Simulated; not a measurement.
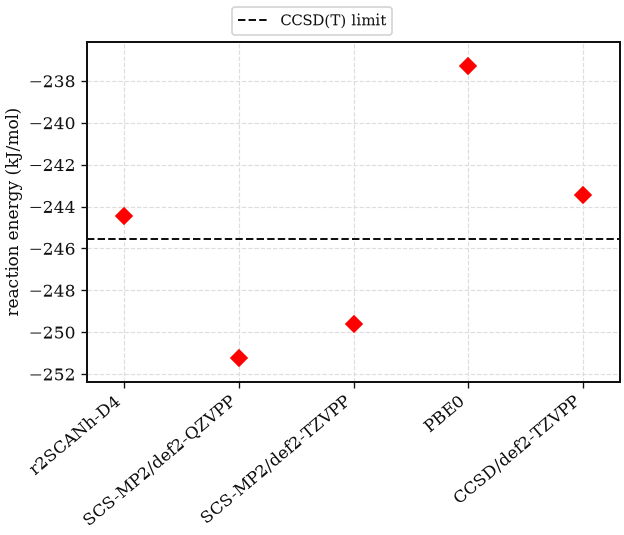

Electronic reaction energy of BSiH₅O (B[SiH2]O) + C₂H₅AlCl₂O (CC[O][Al]([Cl])[Cl]) → AlBH₂OCl₂ (B[O][Al]([Cl])[Cl]) + C₂H₈OSi (CC[SiH2]O) (SMILES in brackets) at several levels (functionals in def2-TZVPP unless a basis is named), isolated molecules at PBE0-D4 triple-zeta geometries, minima by their frequencies, no zero-point or thermal terms. The line is frozen-core CCSD(T) at the basis limit (MP2 extrapolated from triple and quadruple zeta, plus CCSD(T) less MP2 in a smaller set). No dispersion term is added to PBE0. The distance of SCS-MP2/def2-QZVPP, SCS-MP2/def2-TZVPP and CCSD/def2-TZVPP to the limit includes basis error.

Q: What do zero-point energy and temperature add?

A: Zero-point change 1.9 kJ/mol; at 298.15 K and 1 bar the CCSD(T) limit plus thermal terms gives an enthalpy of reaction of −243.8 and a free energy of −241.3 kJ/mol (harmonic PBE0-D4 modes, ideal gas).

Q: Give the values.

A:
```csv
level,kJ/mol,less CCSD(T) limit
r2SCANh-D4,−244.5,1.1
SCS-MP2/def2-QZVPP,−251.2,−5.7
SCS-MP2/def2-TZVPP,−249.6,−4.0
PBE0,−237.3,8.3
CCSD/def2-TZVPP,−243.4,2.1
CCSD(T) limit,−245.6,0.0
```

Caveats: one conformer of each flexible molecule.
